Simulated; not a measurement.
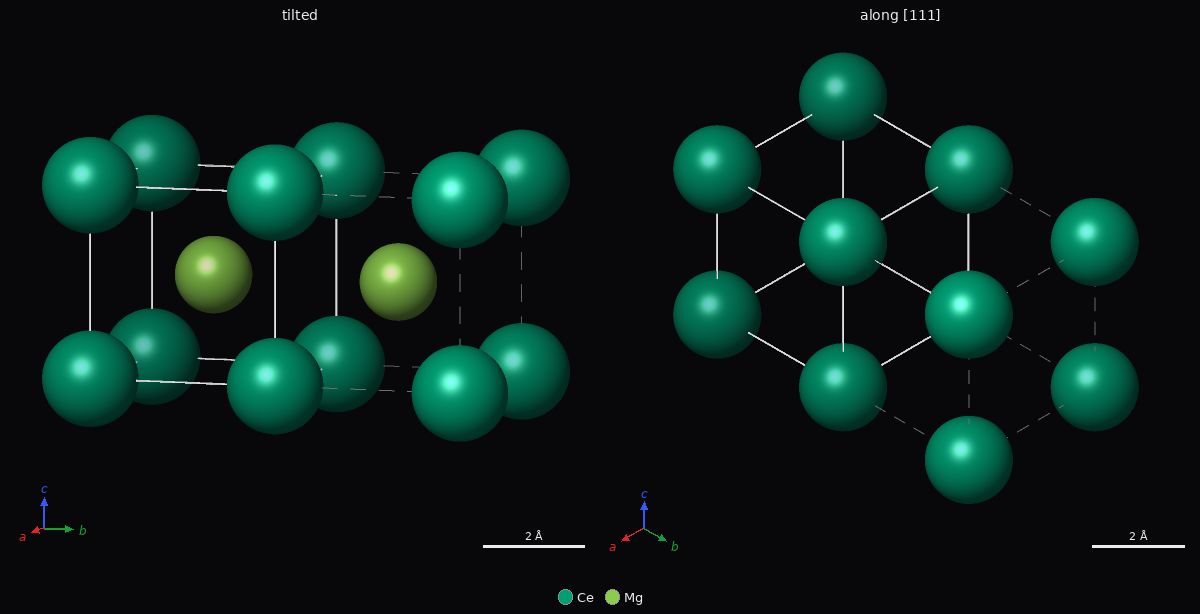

An orthographic spheres-only view of the structure, slightly off an axis and along [111]. The structure is repeated 1×2×1 times; solid lines mark one conventional unit cell. Cell: a = 3.883 Å, b = 3.883 Å, c = 3.883 Å, α = 90.00°, β = 90.00°, γ = 90.00°.

Give a description of the structure.

The material is CeMg. Space group: Pm-3m (No. 221). Lattice: primitive cubic. In terms of structure types, this is caesium chloride (CsCl, B2) type. The cell comprises 1 formula unit: 1 Ce, 1 Mg. Ce is coordinated by eight Mg in a cubic arrangement at about 3.4 Å. Each Mg has eight Ce in a cubic arrangement at about 3.4 Å.

The model was built from a structure type known for this compound. The cell was then strained or its atoms displaced on purpose. It was run through an electronic-structure code as a DFT input.

The PBE+U single point behind this (2 atoms in its input) took 7.4 s (wall time) on 2 threads of Arm Neoverse V1, with a peak memory of 0.41 GiB. The host was shared, so the time is rough. The program was a development build.
